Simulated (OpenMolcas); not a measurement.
## Excited-state calculation, with input and output: CF₂ (part 1 of 4)

The run: excited-state calculation of CF₂, SMILES F[C]F. Method and program: CASSCF/ANO-RCC-VDZP, DKH2 (OpenMolcas 26.06).

The geometry comes from this level: PBE0-D4/def2-TZVP.

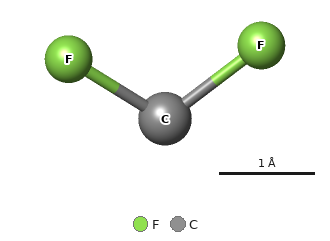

*The structure (ball-and-stick view, seen at a tilt).*

Input file
```
&gateway
  coord = mol.xyz
  basis = ANO-RCC-MB
  group = NoSym

&seward

&rasscf
  fileorb = $CurrDir/step1.ScfOrb
  spin = 1
  nactel = 18 0 0
  inactive = 3
  ras2 = 12
  ciroot = 3 3 1
  orblisting = Nothing
>>> COPY $Project.RunFile RUNFIL1
>>> COPY $Project.RasOrb INPORB

&gateway
  coord = mol.xyz
  basis = ANO-RCC-VDZP
  group = NoSym
  ricd

&seward
>>> COPY $Project.RunFile RUNFIL2

&expbas

&rasscf
  fileorb = $Project.ExpOrb
  spin = 1
  nactel = 18 0 0
  inactive = 3
  ras2 = 12
  ciroot = 3 3 1
  orblisting = NoCore
```

File mol.xyz
```
3

F      0.316310     0.971410     0.281600
C      0.382340    -0.318520     0.175150
F     -0.698640    -0.652890    -0.456750
```

Run as:
```bash
export MOLCAS_MEM=1860
pymolcas step2.input > step2.log
```

Output
```
--- Start Module: gateway ---

                                              &GATEWAY

                       available to each process: 1.9 GB of memory, 1 thread

++    Symmetry information:
      ---------------------

                    Character Table for C1

                             E
                    a        1  x, y, xy, Rz, z, xz, Ry, yz, Rx, I
--

++    Basis set information:
      ----------------------

      Basis set label: F.ANO-RCC...2S1P.

      Electronic valence basis set:
      ------------------
      Associated Effective Charge   9.000000 au
      Associated Actual Charge      9.000000 au
      Nuclear Model: Point charge

      Shell  nPrim  nBasis  Cartesian Spherical Contaminant
         s      14       2        X
         p       9       1        X

      Basis set label: C.ANO-RCC...2S1P.

      Electronic valence basis set:
      ------------------
      Associated Effective Charge   6.000000 au
      Associated Actual Charge      6.000000 au
      Nuclear Model: Point charge

      Shell  nPrim  nBasis  Cartesian Spherical Contaminant
         s      14       2        X
         p       9       1        X

      Basis set label: F.ANO-RCC...2S1P.

      Electronic valence basis set:
      ------------------
      Associated Effective Charge   9.000000 au
      Associated Actual Charge      9.000000 au
      Nuclear Model: Point charge

      Shell  nPrim  nBasis  Cartesian Spherical Contaminant
         s      14       2        X
         p       9       1        X
--

++    Molecular structure info:
      -------------------------

                    ************************************************
                    **** Cartesian Coordinates / bohr, angstrom ****
                    ************************************************

     Center  Label                x              y              z                     x              y              z
        1      F1               0.597739       1.835699       0.532147              0.316310       0.971410       0.281600
        2      C2               0.722518      -0.601916       0.330986              0.382340      -0.318520       0.175150
        3      F3              -1.320238      -1.233783      -0.863132             -0.698640      -0.652890      -0.456750

                    ***************************************
                    *    InterNuclear Distances / bohr    *
                    ***************************************

               1 F1            2 C2            3 F3
    1 F1       0.000000
    2 C2       2.449081        0.000000
    3 F3       3.879067        2.449087        0.000000

                    *******************************************
                    *    InterNuclear Distances / angstrom    *
                    *******************************************

               1 F1            2 C2            3 F3
    1 F1       0.000000
    2 C2       1.295998        0.000000
    3 F3       2.052714        1.296001        0.000000

                    **************************************
                    *    Valence Bond Angles / degree    *
                    **************************************
                          Atom centers                 Phi
                      1 F1       2 C2       3 F3       104.73
--

            Nuclear Potential Energy             64.97942491 au

--- Stop Module: gateway /rc=_RC_ALL_IS_WELL_ ---

--- Start Module: seward ---

                                              &SEWARD

                       available to each process: 1.9 GB of memory, 1 thread

               SEWARD will generate:
                  Multipole Moment integrals up to order  2
                  Kinetic Energy integrals
                  Nuclear Attraction integrals (point charge)
                  One-Electron Hamiltonian integrals
                  Velocity integrals
                  Relativistic Douglas-Kroll-Hess integrals:
                    - Parametrization         : EXP
                    - DKH order of Hamiltonian: 2
                    - DKH order of Properties : 0
                         - multipole moment operators
                         - electric potential operators
                         - contact operators
                  Orbital angular momentum around ( -0.1011   0.0843  -0.0463 )
                  Velocity quadrupole around ( -0.1011   0.0843  -0.0463 )
                  Atomic mean-field integrals
                  Two-Electron Repulsion integrals

                   Integrals are discarded if absolute value <: 1.00E-14
                   Integral cutoff threshold is set to       <: 1.00E-16

            Nuclear Potential Energy             64.97942491 au

      Basis set specifications :
      Symmetry species         a
      Basis functions           15

--- Stop Module: seward /rc=_RC_ALL_IS_WELL_ ---

--- Start Module: rasscf ---

                                              &RASSCF

                       available to each process: 1.9 GB of memory, 1 thread

      Header of the ONEINT file:
      --------------------------

      OrdInt status: non-squared

      Cartesian coordinates in angstrom:
      -----------------------------------------------------
      No.  Label        X            Y            Z
      -----------------------------------------------------
       1   F1         0.31631000   0.97141000   0.28160000
       2   C2         0.38234000  -0.31852000   0.17515000
       3   F3        -0.69864000  -0.65289000  -0.45675000
      -----------------------------------------------------
      Nuclear repulsion energy =   64.97942491

++    Wave function specifications:
      -----------------------------

      Number of closed shell electrons           6
      Number of electrons in active shells      18
      Max number of holes in RAS1 space          0
      Max nr of electrons in RAS3 space          0
      Number of inactive orbitals                3
      Number of active orbitals                 12
      Number of secondary orbitals               0
      Spin quantum number                      0.0
      State symmetry                             1
--

++    Orbital specifications:
      -----------------------

      Symmetry species                           1
                                                 a
      Frozen orbitals                            0
      Inactive orbitals                          3
      Active orbitals                           12
      RAS1 orbitals                              0
      RAS2 orbitals                             12
      RAS3 orbitals                              0
      Secondary orbitals                         0
      Deleted orbitals                           0
      Number of basis functions                 15
--

++    CI expansion specifications:
      ----------------------------

      Number of CSFs                         15730
      Number of spin combinations            24310
      Number of determinants                 48400
      Number of root(s) required                 3
      Root chosen for geometry opt.              3
      CI roots used                              1     2     3
      weights                                0.333 0.333 0.333
      highest root included in the CI            3
      max. size of the explicit Hamiltonian    200
--

++    Optimization specifications:
      ----------------------------

      RASSCF algorithm: Conventional
      Maximum number of macro iterations       200
      Maximum number of SX iterations          100
      Threshold for RASSCF energy            1.000E-08
      Threshold for max MO rotation          1.000E-01
      Threshold for max BLB element          1.000E-04
      Level shift parameter                  5.000E-01
      Make Quasi-Newton update
--

      The MO-coefficients are taken from the file:
      step1.ScfOrb
      Title: SCF orbitals

      Total molecular charge    0.00

      ************************************************************************************************************************
      *                                            Wave function control section                                             *
      ************************************************************************************************************************

                                         RASSCF iterations: Energy and convergence statistics
                                         ----------------------------------------------------

          iter iter root      energy       change     param      element    value   shift minimum  type update hh:mm:ss
 Nr of preliminary CI iterations:   6
        1   1   11    0  -236.66599258    0.00E+00  -2.88E-02    2  15 1  6.29E-03*  0.00   0.00    SX    NO    0:00:04
        2   1    9    0  -236.66605848   -6.59E-05*  2.79E-03    3  12 1  2.90E-04*  0.00   0.00    SX    NO    0:00:01
        3   2    9    0  -236.66606691   -8.42E-06* -9.85E-04    1  14 1  5.39E-05   0.00   0.00    SX    NO    0:00:01
        4   6    7    0  -236.66607003   -3.13E-06* -5.56E-04    1  14 1  4.59E-05   0.00   0.00    SX    NO    0:00:02
        5   2    5    0  -236.66607004   -8.75E-09   7.83E-05    3  15 1  7.02E-06   0.00   1.12    QN   YES    0:00:01
      Convergence after  5 iterations
        6   2    5    0  -236.66607004   -5.99E-10   7.83E-05    3  15 1  1.54E-06   0.00   1.12    QN   YES    0:00:01

      ************************************************************************************************************************
                                                      Wave function printout:
                       occupation of active orbitals, and spin coupling of open shells (u,d: Spin up or down)
      ************************************************************************************************************************

      Note: transformation to natural orbitals
      has been made, which may change the order of the CSFs.

      printout of CI-coefficients larger than  0.05 for root  1
      energy=    -236.821238
      conf/sym  111111111111     Coeff  Weight
             1  222222222000  -0.95882 0.91933
             5  222222220200   0.10829 0.01173
            10  222222022200   0.05104 0.00261
            21  222222u2udd0  -0.06233 0.00388
            31  222222220020   0.06525 0.00426
            62  222222uu2d0d  -0.05009 0.00251
           176  22222u222d00   0.08026 0.00644
           652  222u2222d0ud   0.05115 0.00262
           807  22u22222d200   0.06821 0.00465
          3746  222u2u222dd0  -0.05043 0.00254

      printout of CI-coefficients larger than  0.05 for root  2
      energy=    -236.659193
      conf/sym  111111111111     Coeff  Weight
             2  22222222ud00   0.96414 0.92957
            54  222222220u0d   0.08633 0.00745
           599  222u22d22200  -0.05736 0.00329
           604  222u2222udd0   0.07414 0.00550
           641  222u222u2d0d   0.05363 0.00288
           847  22u22222du0d   0.07259 0.00527
           850  22u22222ud0d  -0.05114 0.00262
          1751  22u22d222200  -0.07431 0.00552
          2697  22ud22222ud0   0.05842 0.00341

      printout of CI-coefficients larger than  0.05 for root  3
      energy=    -236.517779
      conf/sym  111111111111     Coeff  Weight
             3  2222222u2d00   0.94566 0.89427
            37  2222222u0d20   0.06254 0.00391
            60  2222222uud0d   0.10446 0.01091
           178  22222u2d2200   0.11028 0.01216
           389  2222u2d22200  -0.08922 0.00796
           391  2222u222dud0  -0.07432 0.00552
           394  2222u222udd0   0.11191 0.01252
           428  2222u22d2u0d  -0.09297 0.00864
           602  222u222d2ud0  -0.06049 0.00366
           605  222u222u2dd0  -0.06202 0.00385
          4176  222uu2222d0d  -0.06586 0.00434

      Natural orbitals and occupation numbers for root  1
      sym 1:   1.999633   1.999600   1.984096   1.973135   1.997119   1.981898   1.979252   1.995382   1.943363   0.076104
               0.036717   0.033701

      Natural orbitals and occupation numbers for root  2
      sym 1:   1.999018   1.999442   1.972510   1.963970   1.993386   1.987587   1.989699   1.989971   1.017414   1.020631
               0.028720   0.037651

      Natural orbitals and occupation numbers for root  3
      sym 1:   1.999481   1.999456   1.992135   1.981702   1.936282   1.996610   1.987969   1.044319   1.961748   1.014787
               0.046651   0.038860

      ************************************************************************************************************************
      *                                                    Final results                                                     *
      ************************************************************************************************************************

++    Final optimization conditions:
      ------------------------------

      Average CI energy                            -236.66607004
      RASSCF energy for state  3                   -236.51777927
      Super-CI energy                                -0.00000000
      RASSCF energy change                            0.00000000
      Max change in MO coefficients              -7.820E-05
      Max non-diagonal density matrix element     7.831E-05
      Maximum BLB matrix element                  1.540E-06
      (orbital pair   3,  15 in symmetry   1)
      Norm of electronic gradient            1.947E-02
--

      Final state energy(ies):
      ------------------------

::    RASSCF root number  1 Total energy:   -236.82123811
::    RASSCF root number  2 Total energy:   -236.65919274
::    RASSCF root number  3 Total energy:   -236.51777927
      Von Neumann Entropy (Root   1) =  0.48939

      Mulliken population analysis for root number:  1
      -----------------------------------------------

++    Molecular charges:
      ------------------

      Mulliken charges per centre
      ---------------------------

                F1      C2      F3
      Total    9.2396  5.5208  9.2396

      N-E     -0.2396  0.4792 -0.2396

      Total electronic charge=   24.000000

      Total            charge=   -0.000000
--

      Expectation values of various properties for root number:  1
      -----------------------------------------------------------

++    Molecular properties:
      ---------------------

      Charge (e):
                      =   -0.0000
      Dipole Moment (debye):
      Origin of the operator (angstrom)=   -0.0535    0.0446   -0.0245
                   X= -2.1944E-01               Y=  1.8282E-01               Z= -1.0052E-01           Total=  3.0279E-01
      Quadrupole Moment (debye*angstrom):
      Origin of the operator (angstrom)=   -0.0535    0.0446   -0.0245
                  XX= -1.7282E+01              XY=  1.3000E-01              XZ= -1.2945E+00              YY= -1.7975E+01
                  YZ= -2.6844E-01              ZZ= -1.5645E+01
      In traceless form (debye*angstrom)
                  XX= -4.7173E-01              XY=  1.9500E-01              XZ= -1.9418E+00              YY= -1.5111E+00
                  YZ= -4.0267E-01              ZZ=  1.9828E+00
--

      LoProp population analysis for root number:  1
      -----------------------------------------------

++    LoProp analysis:
      ----------------

++    Static properties:
      ------------------

      LoProp Charges per center

                   F1       C2       F3
      Nuclear      9.0000   6.0000   9.0000
      Electronic  -9.1281  -5.7439  -9.1281

      Total       -0.1281   0.2561  -0.1281
--

      Natural Bond Order analysis for root number:  1

++    Natural Bond Order analysis
      ---------------------------
      Based on LoProp computed density
      -------------------------------------------------------------------------------------
      Atom A       Atom B       Bond Order
      -------------------------------------------------------------------------------------
      NBO located      0.999 non-bonded electrons on atom F1
      NBO located      1.017 non-bonded electrons on atom F1
      NBO located      0.995 non-bonded electrons on atom C2
      NBO located      0.967 non-bonded electrons on atom F3
      NBO located      0.999 non-bonded electrons on atom F3
      NBO located      0.999 non-bonded electrons on atom F3
      The remaining    6.235 electrons are to be considered as diffuse
--

--

      Von Neumann Entropy (Root   2) =  1.26199

      Mulliken population analysis for root number:  2
      -----------------------------------------------

++    Molecular charges:
      ------------------

      Mulliken charges per centre
      ---------------------------
```

Cost: the OpenMolcas run behind this (3 atoms in its input) took 38 s of wall time on one thread of Intel Xeon 6975P-C (Granite Rapids). The host was shared with other jobs.
